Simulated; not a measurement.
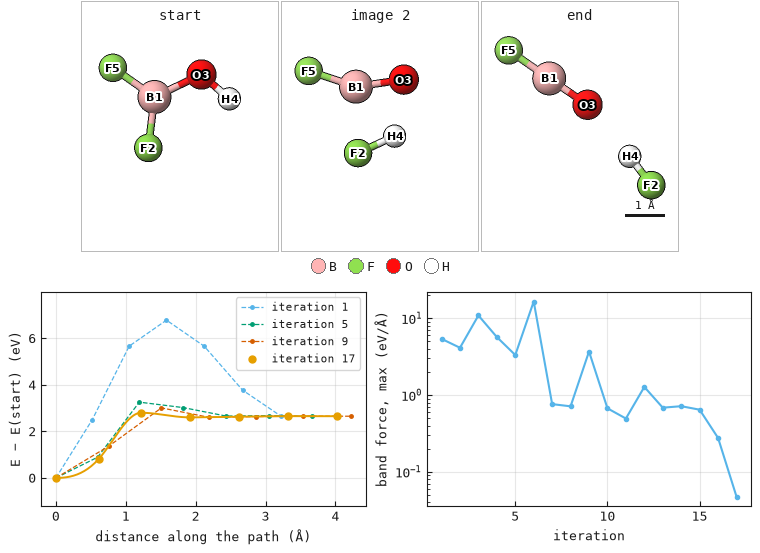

NEB run on BHOF₂. Images are numbered from 0 (start) to 6 (end). The plot follows the band through its iterations. A ball-and-stick model, seen face on.

Computed with an electronic-structure code, RKS PBE0-D4/def2-SVP.

The input:
```yaml
crystal:
  periodic: [false, false, false]
  atoms:
    - {symbol: B, position_ang: [0.144191, -0.059763, 0.350584]}
    - {symbol: F, position_ang: [0.776150, -1.185975, 0.043385]}
    - {symbol: O, position_ang: [-0.573011, 0.630622, -0.554454]}
    - {symbol: H, position_ang: [-0.577145, 0.228410, -1.426196]}
    - {symbol: F, position_ang: [0.229815, 0.386706, 1.586681]}
basis:
  gaussian: {orbitals: def2-SVP}
hamiltonian: {xc: pbe0, dispersion: d4}
neb:
  images: 5
  climbing: true
  max_iterations: 40
  initial_path: idpp
  final_atoms:
    - {symbol: B, position_ang: [-0.178534, 0.779187, 1.066836]}
    - {symbol: F, position_ang: [0.368364, -1.497297, -1.964241]}
    - {symbol: O, position_ang: [-0.147427, 0.228046, -0.006213]}
    - {symbol: H, position_ang: [0.173877, -0.877742, -1.294099]}
    - {symbol: F, position_ang: [-0.216280, 1.367808, 2.197717]}
```

Command:
```bash
dft run in.yaml --threads 2 --pin off --events-out ev --progress --plain --max-ram 4352MiB
```

Q: Judge this run.

A: The run is converged, with reservations. The band converged in 17 iterations. The largest component of the band force went from 5.4 to 0.048 eV/Å. The climbing image converged on the top of the path. Its curvatures weren't checked. The largest force component is 0.20 eV/Å at the start and 0.11 eV/Å at the end; unless such forces sit on atoms held in place, that end is no minimum, and the barrier measured from it can be far off. The first iteration put the highest image at 6.78 eV. Forward barrier 2.80 eV, backward barrier 0.15 eV, with image 2 at the top; the reaction energy is +2.65 eV.

Time and hardware: the run behind this (5 atoms in its input) took 2 min on 2 threads of Intel Xeon Platinum 8259CL. The host was shared with other jobs. The program was a development build.
